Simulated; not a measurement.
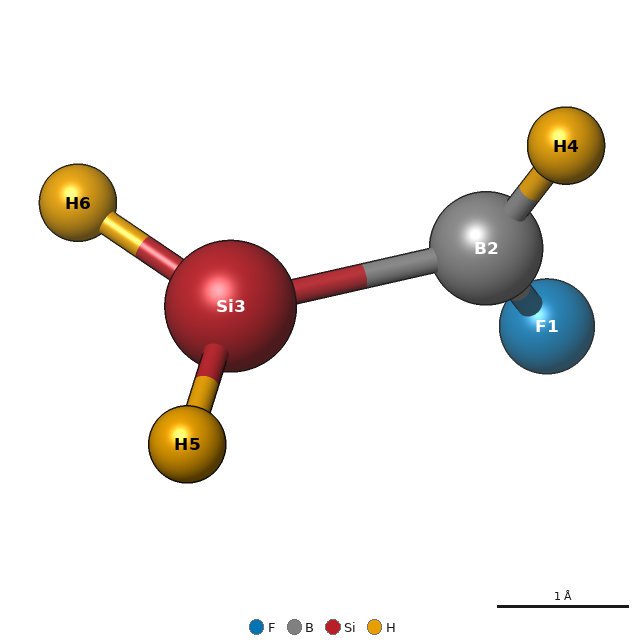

The view is orthographic, and the bar gives the scale. The species has charge +1 and is a spin singlet. The computed structure is the end point of a PBE0-D4/def2-TZVP optimisation. No frequency run is at hand to confirm it as a minimum.

Give an XYZ file in the frame of the picture: x to the right, y up, z towards the viewer, origin at the mean of the atomic positions.

```xyz
6
BFH3Si
F    1.51  -0.36  -1.35
B    1.05   0.23  -0.31
Si  -0.91  -0.21   0.26
H    1.66   1.02   0.35
H   -1.24  -1.27   1.24
H   -2.07   0.58  -0.19
```

Time and hardware: the PBE0-D4/def2-TZVP relaxation behind this (6 atoms in its input) needed 34 s of wall time on 2 threads of Arm Neoverse V1. The host was shared with other jobs. The program was a development build.
